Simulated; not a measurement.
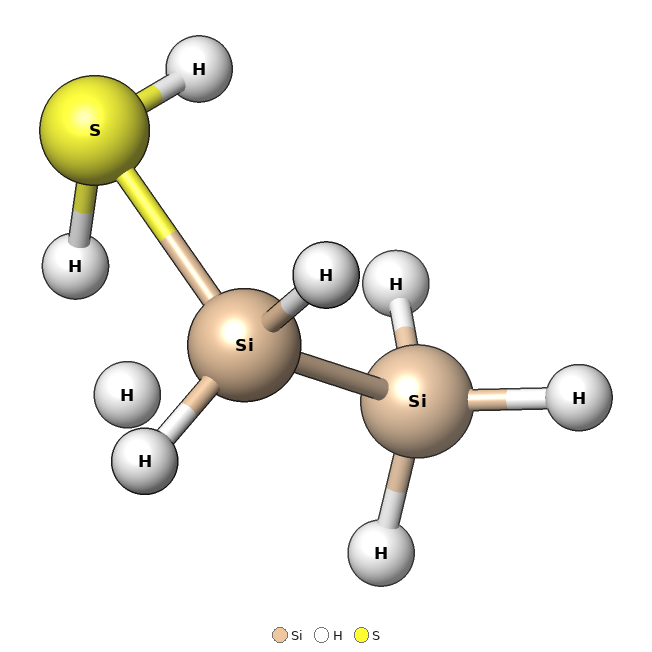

Geometry: start. Properties computed with RKS PBE0-D4/def2-SVP.

> Estimate the dipole moment.

1.31 D.

Timing: a run of the PBE0-D4/def2-SVP calculation behind this (11 atoms in its input) needed 48 s of wall time on 4 threads of Arm Neoverse V1. The host was shared, and the program was a development build.
